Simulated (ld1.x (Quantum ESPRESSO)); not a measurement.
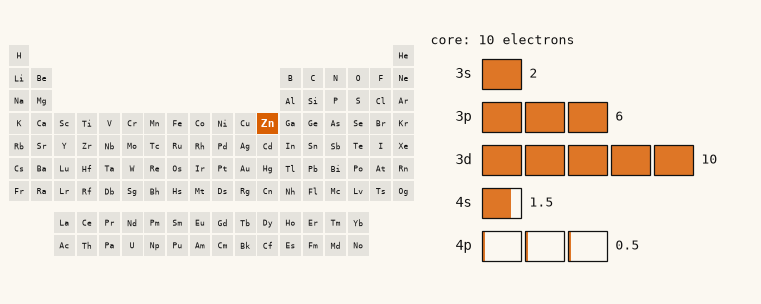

Left, the place of zinc in the periodic table; right, the valence shells of the reference configuration: a box for each of the 2l + 1 orbitals, shaded by the share of the shell that is filled, with the electron count at the right.

**Zn: pseudopotential generation (part 1 of 2)**

Zinc (Zn, Z = 30), core [Ne], reference valence 3s2 3p6 3d10 4s1.5 4p0.5, valence charge 20. Computed at this level: PAW potential, BLYP, scalar-relativistic, made with ld1.x (Quantum ESPRESSO) 7.5.

### The program's output
```
     Program LD1 v.7.5
     --------------------------- All-electron run ----------------------------

     Zn
     scalar relativistic calculation

     atomic number is 30.00
     dft =BLYP   lsd =0 sic =0 latt =0  beta=0.20 tr2=1.0E-14
     Exchange-correlation= BLYP
                           (   1   3   1   3   0   0   0)
     mesh =1201 r(mesh) =  99.36527 a.u. xmin = -7.00 dx = 0.01250
     1 Ry =  13.60569312 eV, c = 137.03599908

     n l     nl                  e(Ry)          e(Ha)          e(eV)
     1 0     1S 1( 2.00)      -700.4139      -350.2069     -9529.6162
     2 0     2S 1( 2.00)       -85.2333       -42.6167     -1159.6583
     2 1     2P 1( 6.00)       -73.9103       -36.9551     -1005.6005
     3 0     3S 1( 2.00)        -9.5654        -4.7827      -130.1436
     3 1     3P 1( 6.00)        -6.2039        -3.1019       -84.4078
     3 2     3D 1(10.00)        -0.8250        -0.4125       -11.2246
     4 0     4S 1( 1.50)        -0.4959        -0.2479        -6.7466
     4 1     4P 1( 0.50)        -0.1200        -0.0600        -1.6324

     final scf error:  1.9E-15 reached in  37 iterations

     Etot =   -3592.607658 Ry,   -1796.303829 Ha,  -48879.917305 eV

     Ekin =    3649.998106 Ry,    1824.999053 Ha,   49660.754129 eV
     Encl =   -8653.817072 Ry,   -4326.908536 Ha, -117741.179431 eV
     Eh   =    1554.909995 Ry,     777.454998 Ha,   21155.628232 eV
     Exc  =    -143.698687 Ry,     -71.849343 Ha,   -1955.120235 eV

     normalization and overlap integrals

     s(1S/1S) =  1.000000  <r> =   0.0503  <r2> =    0.0034  r(max) =   0.0329
     s(2S/2S) =  1.000000  <r> =   0.2262  <r2> =    0.0604  r(max) =   0.1894
     s(2P/2P) =  1.000000  <r> =   0.1982  <r2> =    0.0482  r(max) =   0.1513
     s(3S/3S) =  1.000000  <r> =   0.6811  <r2> =    0.5364  r(max) =   0.5908
     s(3P/3P) =  1.000000  <r> =   0.7133  <r2> =    0.6018  r(max) =   0.5908
     s(3D/3D) =  1.000000  <r> =   0.9085  <r2> =    1.1205  r(max) =   0.5620
     s(4S/4S) =  1.000000  <r> =   2.5974  <r2> =    7.9190  r(max) =   2.0623
     s(4P/4P) =  1.000000  <r> =   4.1383  <r2> =   21.0873  r(max) =   2.9633

     ------------------------ End of All-electron run ------------------------

     --------------------- Generating PAW atomic setup --------------------

      Generating local potential from pseudized AE potential:
      Matching radius rcloc =   0.9500

      Local pseudo, rcloc= 0.950 Estimated cut-off energy=    27.55 Ry

      Computing core charge for nlcc:

       r > 0.86 : true rho core
      Core charge pseudized with two Bessel functions
      Integrated core pseudo-charge :   0.05
      Wfc-us  3S rcutus= 1.251  Estimated cut-off energy=    35.39 Ry
      Wfc-us  4S rcutus= 1.251  Estimated cut-off energy=    73.01 Ry
      Wfc-us  3P rcutus= 1.315  Estimated cut-off energy=    49.51 Ry
      Wfc-us  4P rcutus= 1.315  Estimated cut-off energy=    93.76 Ry
      Wfc-us  3D rcutus= 1.647  Estimated cut-off energy=    43.47 Ry
      Wfc-us  3D rcutus= 1.647  Estimated cut-off energy=    78.33 Ry

     Required augmentation: BESSEL   radius:    0.850000
     Suggested rho cutoff for augmentation: 134.34 Ry

     Estimated PAW energy = -550.428538 Ryd

     The PAW screened D coefficients
     6.01393     6.05428     0.00000     0.00000     0.00000     0.00000
     6.05428     3.08791     0.00000     0.00000     0.00000     0.00000
     0.00000     0.00000    -3.46740     0.63797     0.00000     0.00000
     0.00000     0.00000     0.63797     0.03524     0.00000     0.00000
     0.00000     0.00000     0.00000     0.00000    -1.34807    -0.65325
     0.00000     0.00000     0.00000     0.00000    -0.65325    -3.18987

     The PAW descreened D coefficients (US)
     9.03078     0.19013     0.00000     0.00000     0.00000     0.00000
     0.19013    -1.13012     0.00000     0.00000     0.00000     0.00000
     0.00000     0.00000    12.76970    -1.55157     0.00000     0.00000
     0.00000     0.00000    -1.55157    -1.91704     0.00000     0.00000
     0.00000     0.00000     0.00000     0.00000    21.78258     3.54382
     0.00000     0.00000     0.00000     0.00000     3.54382   -13.37311

     ------------------- End of pseudopotential generation -------------------

     --------------------------- All-electron run ----------------------------

     Zn
     scalar relativistic calculation

     atomic number is 30.00
     dft = SLA  LYP  B88  BLYP   lsd =0 sic =0 latt =0  beta=0.20 tr2=1.0E-14
     Exchange-correlation=  SLA  LYP  B88  BLYP
                           (   1   3   1   3   0   0   0)
     mesh =1201 r(mesh) =  99.36527 a.u. xmin = -7.00 dx = 0.01250
     1 Ry =  13.60569312 eV, c = 137.03599908

     n l     nl                  e(Ry)          e(Ha)          e(eV)
     1 0     1S 1( 2.00)      -700.4139      -350.2069     -9529.6162
     2 0     2S 1( 2.00)       -85.2333       -42.6167     -1159.6583
     2 1     2P 1( 6.00)       -73.9103       -36.9551     -1005.6005
     3 0     3S 1( 2.00)        -9.5654        -4.7827      -130.1436
     3 1     3P 1( 6.00)        -6.2039        -3.1019       -84.4078
     3 2     3D 1(10.00)        -0.8250        -0.4125       -11.2246
     4 0     4S 1( 1.50)        -0.4959        -0.2479        -6.7466
     4 1     4P 1( 0.50)        -0.1200        -0.0600        -1.6324

     final scf error:  1.9E-15 reached in  37 iterations

     Etot =   -3592.607658 Ry,   -1796.303829 Ha,  -48879.917305 eV

     Ekin =    3649.998106 Ry,    1824.999053 Ha,   49660.754129 eV
     Encl =   -8653.817072 Ry,   -4326.908536 Ha, -117741.179431 eV
     Eh   =    1554.909995 Ry,     777.454998 Ha,   21155.628232 eV
     Exc  =    -143.698687 Ry,     -71.849343 Ha,   -1955.120235 eV

     normalization and overlap integrals

     s(1S/1S) =  1.000000  <r> =   0.0503  <r2> =    0.0034  r(max) =   0.0329
     s(2S/2S) =  1.000000  <r> =   0.2262  <r2> =    0.0604  r(max) =   0.1894
     s(2P/2P) =  1.000000  <r> =   0.1982  <r2> =    0.0482  r(max) =   0.1513
     s(3S/3S) =  1.000000  <r> =   0.6811  <r2> =    0.5364  r(max) =   0.5908
     s(3P/3P) =  1.000000  <r> =   0.7133  <r2> =    0.6018  r(max) =   0.5908
     s(3D/3D) =  1.000000  <r> =   0.9085  <r2> =    1.1205  r(max) =   0.5620
     s(4S/4S) =  1.000000  <r> =   2.5974  <r2> =    7.9190  r(max) =   2.0623
     s(4P/4P) =  1.000000  <r> =   4.1383  <r2> =   21.0873  r(max) =   2.9633

     ------------------------ End of All-electron run ------------------------

     Computing logarithmic derivative in   1.80863
     Computing logarithmic derivative in   1.80863
     Computing the partial wave expansion
     R is outside the sphere for l=    0 j= 0.00
     R is outside the sphere for l=    0 j= 0.00
     R is outside the sphere for l=    1 j= 0.00
     R is outside the sphere for l=    1 j= 0.00
     R is outside the sphere for l=    2 j= 0.00
     R is outside the sphere for l=    2 j= 0.00

     ---------------------- Testing the pseudopotential ----------------------

     Zn
     scalar relativistic calculation

     atomic number is 30.00   valence charge is 20.00
     dft = SLA  LYP  B88  BLYP   lsd =0 sic =0 latt =0  beta=0.20 tr2=1.0E-14
     mesh =1201 r(mesh) =  99.36527 xmin = -7.00 dx = 0.01250

     n l     nl             e AE (Ry)        e PS (Ry)    De AE-PS (Ry)
     1 0     3S   1( 2.00)       -9.56538       -9.56533       -0.00005
     2 1     3P   1( 6.00)       -6.20386       -6.20380       -0.00006
     3 2     3D   1(10.00)       -0.82500       -0.82494       -0.00005
     2 0     4S   1( 1.50)       -0.49587       -0.49586       -0.00000
     3 1     4P   1( 0.50)       -0.11998       -0.11997       -0.00000

     eps = 8.7E-15  iter = 96

     Etot =   -3592.607658 Ry,   -1796.303829 Ha,  -48879.917305 eV
     Etotps =  -550.428322 Ry,    -275.214161 Ha,   -7488.958838 eV

     Ekin =     502.881953 Ry,     251.440977 Ha,    6842.057535 eV
     Encl =   -1310.421980 Ry,    -655.210990 Ha,  -17829.199317 eV
     Ehrt =     400.810537 Ry,     200.405268 Ha,    5453.305164 eV
     Ecxc =    -143.698833 Ry,     -71.849416 Ha,   -1955.122221 eV
     (Ecc =      -0.031792 Ry,      -0.015896 Ha,      -0.432548 eV)

     ---------------------- End of pseudopotential test ----------------------
```

### Output of the test run (extracts)
```
     ---------------------- Testing the pseudopotential ----------------------

     Zn
     scalar relativistic calculation

     atomic number is 30.00   valence charge is 20.00
     dft =SLA  LYP  B88  BLYP   lsd =0 sic =0 latt =0  beta=0.20 tr2=1.0E-14
     mesh =1201 r(mesh) =  99.36527 xmin = -7.00 dx = 0.01250

     n l     nl             e AE (Ry)        e PS (Ry)    De AE-PS (Ry)
     1 0     3S   1( 2.00)       -9.56538       -9.56533       -0.00005
     2 1     3P   1( 6.00)       -6.20386       -6.20380       -0.00006
     3 2     3D   1(10.00)       -0.82500       -0.82494       -0.00005
     2 0     4S   1( 1.50)       -0.49587       -0.49586       -0.00000
     3 1     4P   1( 0.50)       -0.11998       -0.11997       -0.00000

     eps = 8.2E-15  iter = 28

     Etot =   -3592.607658 Ry,   -1796.303829 Ha,  -48879.917305 eV
     Etotps =  -550.428322 Ry,    -275.214161 Ha,   -7488.958840 eV

     Ekin =     502.881953 Ry,     251.440977 Ha,    6842.057532 eV
     Encl =   -1310.421980 Ry,    -655.210990 Ha,  -17829.199316 eV
     Ehrt =     400.810537 Ry,     200.405268 Ha,    5453.305164 eV
     Ecxc =    -143.698833 Ry,     -71.849416 Ha,   -1955.122221 eV
     (Ecc =      -0.031792 Ry,      -0.015896 Ha,      -0.432548 eV)

     ---------------------- End of pseudopotential test ----------------------

     ---------------------- Testing the pseudopotential ----------------------

     Zn
     scalar relativistic calculation

     atomic number is 30.00   valence charge is 20.00
     dft =SLA  LYP  B88  BLYP   lsd =0 sic =0 latt =0  beta=0.20 tr2=1.0E-14
     mesh =1201 r(mesh) =  99.36527 xmin = -7.00 dx = 0.01250

     n l     nl             e AE (Ry)        e PS (Ry)    De AE-PS (Ry)
     1 0     3S   1( 2.00)       -9.47788       -9.47749       -0.00039
     2 1     3P   1( 6.00)       -6.11616       -6.11564       -0.00051
     3 2     3D   1(10.00)       -0.73890       -0.73788       -0.00101
     2 0     4S   1( 2.00)       -0.43820       -0.43815       -0.00006
     3 1     4P   1( 0.00)       -0.08142       -0.08151        0.00009

     eps = 4.2E-15  iter = 31

     Etot =   -3592.790775 Ry,   -1796.395388 Ha,  -48882.408744 eV
     Etotps =  -550.611431 Ry,    -275.305715 Ha,   -7491.450160 eV
     dEtot_ae =      -0.183117 Ry
     dEtot_ps =      -0.183109 Ry,   Delta E=      -0.000009 Ry

     Ekin =     502.863205 Ry,     251.431602 Ha,    6841.802449 eV
     Encl =   -1312.224248 Ry,    -656.112124 Ha,  -17853.720422 eV
     Ehrt =     402.519237 Ry,     201.259619 Ha,    5476.553216 eV
     Ecxc =    -143.769625 Ry,     -71.884813 Ha,   -1956.085404 eV
     (Ecc =      -0.031792 Ry,      -0.015896 Ha,      -0.432548 eV)

     ---------------------- End of pseudopotential test ----------------------

     ---------------------- Testing the pseudopotential ----------------------

     Zn
     scalar relativistic calculation

     atomic number is 30.00   valence charge is 20.00
     dft =SLA  LYP  B88  BLYP   lsd =0 sic =0 latt =0  beta=0.20 tr2=1.0E-14
     mesh =1201 r(mesh) =  99.36527 xmin = -7.00 dx = 0.01250

     n l     nl             e AE (Ry)        e PS (Ry)    De AE-PS (Ry)
     1 0     3S   1( 2.00)      -10.19298      -10.19266       -0.00032
     2 1     3P   1( 6.00)       -6.83211       -6.83186       -0.00025
     3 2     3D   1(10.00)       -1.45013       -1.45005       -0.00008
     2 0     4S   1( 1.00)       -1.03834       -1.03841        0.00007
     3 1     4P   1( 0.00)       -0.58041       -0.58077        0.00036

     eps = 7.1E-15  iter = 50

     Etot =   -3592.060193 Ry,   -1796.030096 Ha,  -48872.468663 eV
     Etotps =  -549.880788 Ry,    -274.940394 Ha,   -7481.509255 eV
     dEtot_ae =       0.547465 Ry
     dEtot_ps =       0.547534 Ry,   Delta E=      -0.000069 Ry

     Ekin =     502.381124 Ry,     251.190562 Ha,    6835.243402 eV
     Encl =   -1297.571872 Ry,    -648.785936 Ha,  -17654.364702 eV
     Ehrt =     388.656882 Ry,     194.328441 Ha,    5287.946272 eV
     Ecxc =    -143.346922 Ry,     -71.673461 Ha,   -1950.334228 eV
     (Ecc =      -0.031792 Ry,      -0.015896 Ha,      -0.432548 eV)

     ---------------------- End of pseudopotential test ----------------------

     ---------------------- Testing the pseudopotential ----------------------

     Zn
     scalar relativistic calculation

     atomic number is 30.00   valence charge is 20.00
     dft =SLA  LYP  B88  BLYP   lsd =0 sic =0 latt =0  beta=0.20 tr2=1.0E-14
     mesh =1201 r(mesh) =  99.36527 xmin = -7.00 dx = 0.01250

     n l     nl             e AE (Ry)        e PS (Ry)    De AE-PS (Ry)
     1 0     3S   1( 2.00)      -11.02162      -11.02272        0.00109
     2 1     3P   1( 6.00)       -7.66134       -7.66282        0.00148
     3 2     3D   1(10.00)       -2.27024       -2.27333        0.00309
     2 0     4S   1( 0.00)       -1.71581       -1.71662        0.00081
     3 1     4P   1( 0.00)       -1.17609       -1.18004        0.00395

     eps = 9.4E-15  iter = 33

     Etot =   -3590.688886 Ry,   -1795.344443 Ha,  -48853.811080 eV
     Etotps =  -548.508983 Ry,    -274.254492 Ha,   -7462.844898 eV
     dEtot_ae =       1.918772 Ry
     dEtot_ps =       1.919339 Ry,   Delta E=      -0.000567 Ry

     Ekin =     501.517922 Ry,     250.758961 Ha,    6823.498942 eV
     Encl =   -1280.464198 Ry,    -640.232099 Ha,  -17421.602938 eV
     Ehrt =     373.319809 Ry,     186.659905 Ha,    5079.274761 eV
     Ecxc =    -142.882516 Ry,     -71.441258 Ha,   -1944.015663 eV
     (Ecc =      -0.031792 Ry,      -0.015896 Ha,      -0.432548 eV)

     ---------------------- End of pseudopotential test ----------------------

     ---------------------- Testing the pseudopotential ----------------------

     Zn
     scalar relativistic calculation

     atomic number is 30.00   valence charge is 20.00
     dft =SLA  LYP  B88  BLYP   lsd =0 sic =0 latt =0  beta=0.20 tr2=1.0E-14
     mesh =1201 r(mesh) =  99.36527 xmin = -7.00 dx = 0.01250

     n l     nl             e AE (Ry)        e PS (Ry)    De AE-PS (Ry)
     1 0     3S   1( 2.00)       -9.77692       -9.76358       -0.01334  !
     2 1     3P   1( 6.00)       -6.41578       -6.40276       -0.01302  !
     3 2     3D   1(10.00)       -1.03151       -1.02039       -0.01113  !
     2 0     4S   1( 0.00)       -0.62454       -0.62256       -0.00197
     3 1     4P   1( 2.00)       -0.20299       -0.20239       -0.00060

     eps = 8.5E-15  iter = 28

     Etot =   -3592.007472 Ry,   -1796.003736 Ha,  -48871.751355 eV
     Etotps =  -549.828653 Ry,    -274.914327 Ha,   -7480.799929 eV
     dEtot_ae =       0.600186 Ry
     dEtot_ps =       0.599669 Ry,   Delta E=       0.000517 Ry

     Ekin =     503.106876 Ry,     251.553438 Ha,    6845.117768 eV
     Encl =   -1306.393705 Ry,    -653.196853 Ha,  -17774.391852 eV
     Ehrt =     397.022238 Ry,     198.511119 Ha,    5401.762736 eV
     Ecxc =    -143.564063 Ry,     -71.782031 Ha,   -1953.288581 eV
     (Ecc =      -0.031792 Ry,      -0.015896 Ha,      -0.432548 eV)

     ---------------------- End of pseudopotential test ----------------------
```

(Continued in part 2.) Outcome of the run: generated, but the overlap operator is not positive, so unusable.

The run behind this needed 3.2 s of wall time on one thread (processor not recorded).
